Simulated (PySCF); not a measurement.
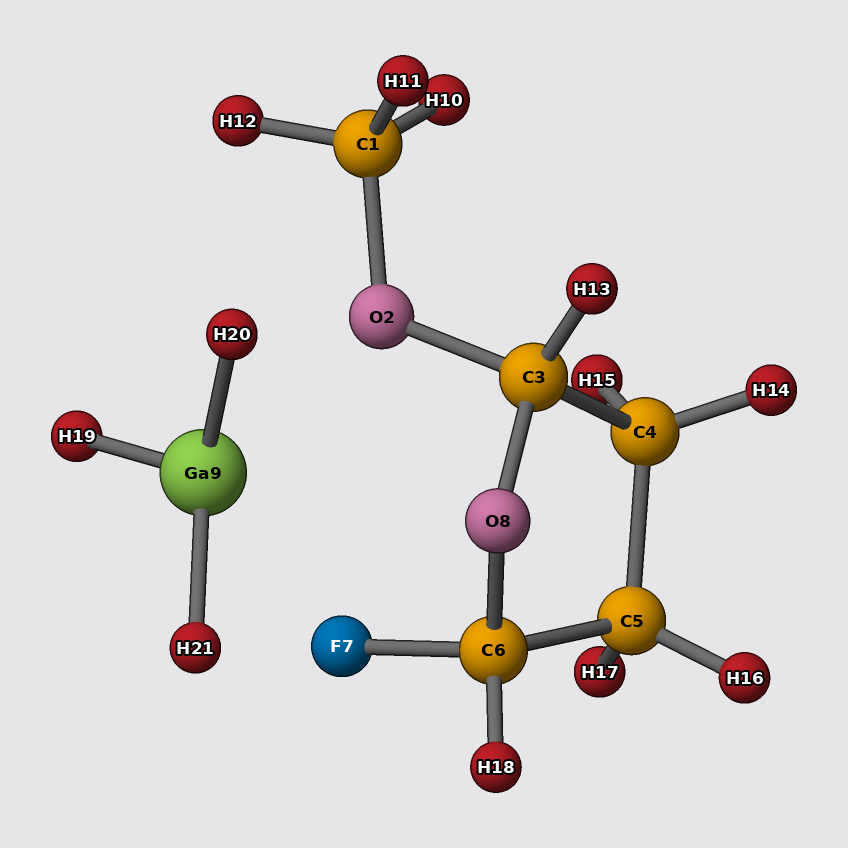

The questions are on isotropic NMR shieldings of the H atoms. Computed geometry: GFN2-xTB optimisation. No frequency run is at hand to confirm it as a minimum. Method: GIAO PBE0/pcSseg-1 NMR shielding, non-relativistic, gas phase (PySCF 2.14.0).

List the isotropic NMR shieldings of the H atoms.

```tsv
atom	σ (ppm)
H10	28.40
H11	28.44
H12	27.54
H13	26.64
H14	29.56
H15	29.48
H16	29.65
H17	29.23
H18	25.56
H19	27.20
H20	27.17
H21	26.86
```

The geometry is semi-empirical. Around Ga such bond lengths and angles can be off by a tenth of an ångström or more and by several degrees, and values that hang on the shape move with them.

Time and hardware: the PBE0/pcSseg-1 NMR shielding run behind this (21 atoms in its input) took 1.9 min on one thread of Arm Neoverse N1, with a peak memory of 1 GiB. The host was shared with other jobs.
